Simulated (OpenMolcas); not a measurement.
**CH₅As: excited-state calculation (part 1 of 2)**

CH₅As, computed with CASPT2/ANO-RCC-VDZ, DKH2 (OpenMolcas 26.06).

The geometry comes from this level: GFN2-xTB.

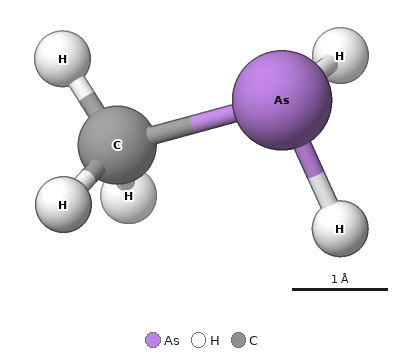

**Figure 1.** The input geometry (ball-and-stick view, seen at a tilt).

### The input
```
>>> EXPORT MOLCAS_PRINT=2

&GATEWAY
  Coord = struct.xyz
  Basis = ANO-RCC-VDZ
  Group = NoSym

&SEWARD

&RASSCF
  FileOrb = $CurrDir/step2.RasOrb
  Spin = 1
  Nactel = 2 0 0
  Inactive = 21
  Ras2 = 2
  CIRoot = 2 2 1
  LevShft = 1.5
  OrbListing = Nothing

&CASPT2
  Multistate = all
  IPEA = 0
  Sig1 = 0.2
```

### File struct.xyz
```
7

As     0.470100     0.789770     0.905630
H      1.694920     0.846210     0.038200
H     -0.135210     1.890010     0.080990
C     -0.382110    -0.666070    -0.119610
H      0.107030    -1.610710     0.117350
H     -0.325250    -0.500170    -1.193270
H     -1.429490    -0.749050     0.170720
```

Hardware: 1 thread of Arm Neoverse V1, 24 GiB of memory available, shared host.

Command:
```bash
export MOLCAS_MEM=1860
pymolcas step4.input > step4.log
```

### Log
```
--- Start Module: gateway ---

                                              &GATEWAY

                       available to each process: 1.9 GB of memory, 1 thread

++    Symmetry information:
      ---------------------

                    Character Table for C1

                             E
                    a        1  x, y, xy, Rz, z, xz, Ry, yz, Rx, I
--

++    Basis set information:
      ----------------------

      Basis set label: AS.ANO-RCC...5S4P1D.

      Electronic valence basis set:
      ------------------
      Associated Effective Charge  33.000000 au
      Associated Actual Charge     33.000000 au
      Nuclear Model: Point charge

      Shell  nPrim  nBasis  Cartesian Spherical Contaminant
         s      20       5        X
         p      17       4        X
         d      11       1                 X

      Basis set label: H.ANO-RCC...2S.

      Electronic valence basis set:
      ------------------
      Associated Effective Charge   1.000000 au
      Associated Actual Charge      1.000000 au
      Nuclear Model: Point charge

      Shell  nPrim  nBasis  Cartesian Spherical Contaminant
         s       8       2        X

      Basis set label: C.ANO-RCC...3S2P.

      Electronic valence basis set:
      ------------------
      Associated Effective Charge   6.000000 au
      Associated Actual Charge      6.000000 au
      Nuclear Model: Point charge

      Shell  nPrim  nBasis  Cartesian Spherical Contaminant
         s      14       3        X
         p       9       2        X

      Basis set label: H.ANO-RCC...2S.

      Electronic valence basis set:
      ------------------
      Associated Effective Charge   1.000000 au
      Associated Actual Charge      1.000000 au
      Nuclear Model: Point charge

      Shell  nPrim  nBasis  Cartesian Spherical Contaminant
         s       8       2        X
--

++    Molecular structure info:
      -------------------------

                    ************************************************
                    **** Cartesian Coordinates / bohr, angstrom ****
                    ************************************************

     Center  Label                x              y              z                     x              y              z
        1      AS1              0.888360       1.492449       1.711393              0.470100       0.789770       0.905630
        2      H2               3.202935       1.599105       0.072188              1.694920       0.846210       0.038200
        3      H3              -0.255510       3.571601       0.153049             -0.135210       1.890010       0.080990
        4      C4              -0.722083      -1.258690      -0.226030             -0.382110      -0.666070      -0.119610
        5      H5               0.202257      -3.043801       0.221759              0.107030      -1.610710       0.117350
        6      H6              -0.614633      -0.945184      -2.254953             -0.325250      -0.500170      -1.193270
        7      H7              -2.701345      -1.415499       0.322614             -1.429490      -0.749050       0.170720

                    ***************************************
                    *    InterNuclear Distances / bohr    *
                    ***************************************

               1 AS1           2 H2            3 H3            4 C4            5 H5            6 H6
    1 AS1      0.000000
    2 H2       2.838243        0.000000
    3 H3       2.838970        3.982225        0.000000
    4 C4       3.730402        4.864328        4.867556        0.000000
    5 H5       4.823620        5.530191        6.631577        2.059500        0.000000
    6 H6       4.892131        5.144203        5.131159        2.055812        3.347478        0.000000
    7 H7       4.823987        6.634084        5.557160        2.059873        3.330532        3.349539

               7 H7
    7 H7       0.000000

                    *******************************************
                    *    InterNuclear Distances / angstrom    *
                    *******************************************

               1 AS1           2 H2            3 H3            4 C4            5 H5            6 H6
    1 AS1      0.000000
    2 H2       1.501934        0.000000
    3 H3       1.502318        2.107303        0.000000
    4 C4       1.974044        2.574092        2.575800        0.000000
    5 H5       2.552550        2.926451        3.509280        1.089841        0.000000
    6 H6       2.588804        2.722195        2.715293        1.087889        1.771409        0.000000
    7 H7       2.552744        3.510606        2.940723        1.090038        1.762441        1.772500

               7 H7
    7 H7       0.000000

                    **************************************
                    *    Valence Bond Angles / degree    *
                    **************************************
                          Atom centers                 Phi
                      2 H2       1 AS1      3 H3        89.09
                      5 H5       4 C4       6 H6       108.86
                      5 H5       4 C4       7 H7       107.90
                      6 H6       4 C4       7 H7       108.95
--

            Nuclear Potential Energy            110.16694993 au

--- Stop Module: gateway /rc=_RC_ALL_IS_WELL_ ---

--- Start Module: seward ---

                                              &SEWARD

                       available to each process: 1.9 GB of memory, 1 thread

               SEWARD will generate:
                  Multipole Moment integrals up to order  2
                  Kinetic Energy integrals
                  Nuclear Attraction integrals (point charge)
                  One-Electron Hamiltonian integrals
                  Velocity integrals
                  Relativistic Douglas-Kroll-Hess integrals:
                    - Parametrization         : EXP
                    - DKH order of Hamiltonian: 2
                    - DKH order of Properties : 0
                         - multipole moment operators
                         - electric potential operators
                         - contact operators
                  Orbital angular momentum around (  0.6277   1.0491   1.3485 )
                  Velocity quadrupole around (  0.6277   1.0491   1.3485 )
                  Atomic mean-field integrals
                  Two-Electron Repulsion integrals

                   Integrals are discarded if absolute value <: 1.00E-14
                   Integral cutoff threshold is set to       <: 1.00E-16

            Nuclear Potential Energy            110.16694993 au

      Basis set specifications :
      Symmetry species         a
      Basis functions           41

--- Stop Module: seward /rc=_RC_ALL_IS_WELL_ ---
--- Module seward spent 2 seconds ---

--- Start Module: rasscf ---

                                              &RASSCF

                       available to each process: 1.9 GB of memory, 1 thread

      Header of the ONEINT file:
      --------------------------

      OrdInt status: non-squared

      Cartesian coordinates in angstrom:
      -----------------------------------------------------
      No.  Label        X            Y            Z
      -----------------------------------------------------
       1   AS1        0.47010000   0.78977000   0.90563000
       2   H2         1.69492000   0.84621000   0.03820000
       3   H3        -0.13521000   1.89001000   0.08099000
       4   C4        -0.38211000  -0.66607000  -0.11961000
       5   H5         0.10703000  -1.61071000   0.11735000
       6   H6        -0.32525000  -0.50017000  -1.19327000
       7   H7        -1.42949000  -0.74905000   0.17072000
      -----------------------------------------------------
      Nuclear repulsion energy =  110.16694993

++    Wave function specifications:
      -----------------------------

      Number of closed shell electrons          42
      Number of electrons in active shells       2
      Max number of holes in RAS1 space          0
      Max nr of electrons in RAS3 space          0
      Number of inactive orbitals               21
      Number of active orbitals                  2
      Number of secondary orbitals              18
      Spin quantum number                      0.0
      State symmetry                             1
--

++    Orbital specifications:
      -----------------------

      Symmetry species                           1
                                                 a
      Frozen orbitals                            0
      Inactive orbitals                         21
      Active orbitals                            2
      RAS1 orbitals                              0
      RAS2 orbitals                              2
      RAS3 orbitals                              0
      Secondary orbitals                        18
      Deleted orbitals                           0
      Number of basis functions                 41
--

++    CI expansion specifications:
      ----------------------------

      Number of CSFs                             3
      Number of spin combinations                3
      Number of determinants                     4
      Number of root(s) required                 2
      Root chosen for geometry opt.              2
      CI roots used                              1     2
      weights                                0.500 0.500
      highest root included in the CI            2
      max. size of the explicit Hamiltonian      3
--

++    Optimization specifications:
      ----------------------------

      RASSCF algorithm: Conventional
      Maximum number of macro iterations       200
      Maximum number of SX iterations          100
      Threshold for RASSCF energy            1.000E-08
      Threshold for max MO rotation          1.000E-01
      Threshold for max BLB element          1.000E-04
      Level shift parameter                  1.500E+00
      Make Quasi-Newton update
--

      The MO-coefficients are taken from the file:
      step2.RasOrb
      Title: RASSCF average (pseudo-natural) orbitals

      Total molecular charge    0.00

      ************************************************************************************************************************
      *                                            Wave function control section                                             *
      ************************************************************************************************************************

                                         RASSCF iterations: Energy and convergence statistics
                                         ----------------------------------------------------

          iter iter root      energy       change     param      element    value   shift minimum  type update hh:mm:ss
 Nr of preliminary CI iterations:   1
      Total energies have been shifted. Add                -2000.00 au
        1   1    2    0  -299.55018766    0.00E+00  -3.32E-06   23  25 1  2.53E-06   1.26   0.00    SX    NO    0:00:00
        2   1    2    0  -299.55018766   -6.73E-11  -3.26E-06   23  25 1  2.49E-06   1.26   0.00    SX    NO    0:00:00
        3   1    2    0  -299.55018766   -3.68E-11  -3.21E-06   23  25 1  2.45E-06   1.26   0.00    SX    NO    0:00:00
        4   1    2    0  -299.55018766   -1.64E-11  -3.15E-06   23  25 1  2.41E-06   1.26   0.00    SX    NO    0:00:00
      Convergence after  4 iterations
        5   1    2    0  -299.55018766   -2.46E-11  -3.15E-06   23  25 1  2.36E-06   1.26   0.00    SX    NO    0:00:00

      ************************************************************************************************************************
                                                      Wave function printout:
                       occupation of active orbitals, and spin coupling of open shells (u,d: Spin up or down)
      ************************************************************************************************************************

      Note: transformation to natural orbitals
      has been made, which may change the order of the CSFs.

      printout of CI-coefficients larger than  0.05 for root  1
      energy=   -2299.671596
      conf/sym  11     Coeff  Weight
             1  20   0.99980 0.99960

      printout of CI-coefficients larger than  0.05 for root  2
      energy=   -2299.428779
      conf/sym  11     Coeff  Weight
             2  ud   1.00000 1.00000

      Natural orbitals and occupation numbers for root  1
      sym 1:   1.999198   0.000802

      Natural orbitals and occupation numbers for root  2
      sym 1:   1.001294   0.998706

      ************************************************************************************************************************
      *                                                    Final results                                                     *
      ************************************************************************************************************************

++    Final optimization conditions:
      ------------------------------

      Average CI energy                           -2299.55018766
      RASSCF energy for state  2                  -2299.42877945
      Super-CI energy                                -0.00000000
      RASSCF energy change                           -0.00000000
      Max change in MO coefficients               4.578E-06
      Max non-diagonal density matrix element    -3.150E-06
      Maximum BLB matrix element                  2.363E-06
      (orbital pair  23,  25 in symmetry   1)
      Norm of electronic gradient            9.679E-02
--

      Final state energy(ies):
      ------------------------

::    RASSCF root number  1 Total energy:  -2299.67159588
::    RASSCF root number  2 Total energy:  -2299.42877945
      Von Neumann Entropy (Root   1) =  0.00510

      Mulliken population analysis for root number:  1
      -----------------------------------------------

++    Molecular charges:
      ------------------

      Mulliken charges per centre
      ---------------------------

                AS1     H2      H3      C4      H5      H6      H7
      Total   32.7642  1.0592  1.0589  6.5265  0.8590  0.8735  0.8586

      N-E      0.2358 -0.0592 -0.0589 -0.5265  0.1410  0.1265  0.1414

      Total electronic charge=   44.000000

      Total            charge=   -0.000000
--

      Expectation values of various properties for root number:  1
      -----------------------------------------------------------

++    Molecular properties:
      ---------------------

      Charge (e):
                      =   -0.0000
      Dipole Moment (debye):
      Origin of the operator (angstrom)=    0.3322    0.5552    0.7136
                   X= -4.5823E-01               Y= -7.4820E-01               Z= -1.4405E+00           Total=  1.6866E+00
      Quadrupole Moment (debye*angstrom):
      Origin of the operator (angstrom)=    0.3322    0.5552    0.7136
                  XX= -2.5906E+01              XY=  3.2585E-01              XZ= -3.7023E-02              YY= -2.5513E+01
                  YZ=  3.1118E-02              ZZ= -2.8297E+01
      In traceless form (debye*angstrom)
                  XX=  9.9925E-01              XY=  4.8877E-01              XZ= -5.5534E-02              YY=  1.5887E+00
                  YZ=  4.6677E-02              ZZ= -2.5879E+00
--

      LoProp population analysis for root number:  1
      -----------------------------------------------

++    LoProp analysis:
      ----------------

++    Static properties:
      ------------------

      LoProp Charges per center
```

Timing: the OpenMolcas run behind this (7 atoms in its input) took 4.2 s of wall time on one thread of Arm Neoverse V1. The machine was shared, so the time is rough.
